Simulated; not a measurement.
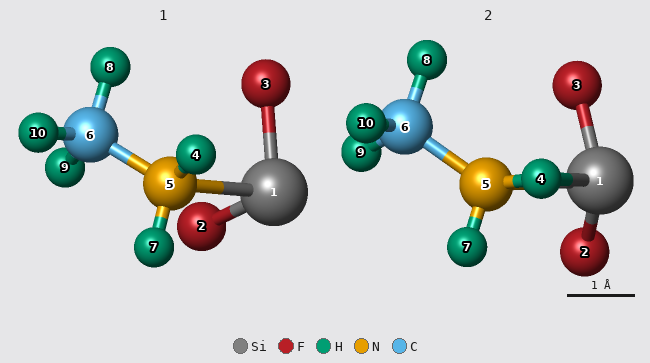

Two geometries of CH₅F₂NSi (started from a transition state, displaced along its imaginary mode), drawn at one scale. One is the start of a relaxation, the other its converged end. The picture is a ball-and-stick view, seen at a tilt.

All numbers below come from RKS PBE0-D4/def2-TZVP. (force threshold 0.005 eV/Å; at most 200 steps)

> Which one is relaxed?

Structure 1 is the relaxed one. The energy falls by 1.112 eV in 12 geometry steps. Largest force component: 2.3 eV/Å at the start, 0.0047 eV/Å at the end. The atom that moves furthest after the best rigid fit is F2 (0.95 Å). By element the largest moves are F 0.95 Å, H 0.61 Å, Si 0.28 Å, C 0.22 Å, N 0.21 Å. Some distances before and after: Si1–H4 1.832 → 2.561 Å, Si1–N5 1.966 → 2.078 Å, Si1–F3 1.597 → 1.641 Å, N5–C6 1.508 → 1.473 Å. Among the angles between lasting bonds that change: Si1–N5–H4 67.2° → 106.6°, H4–N5–C6 132.9° → 110.7°, F2–Si1–N5 104.0° → 88.8°. Groups turn about Si1–N5 by about 35°. The run took 91 s on 4 threads of Intel Xeon @ 2.50GHz (shared host).
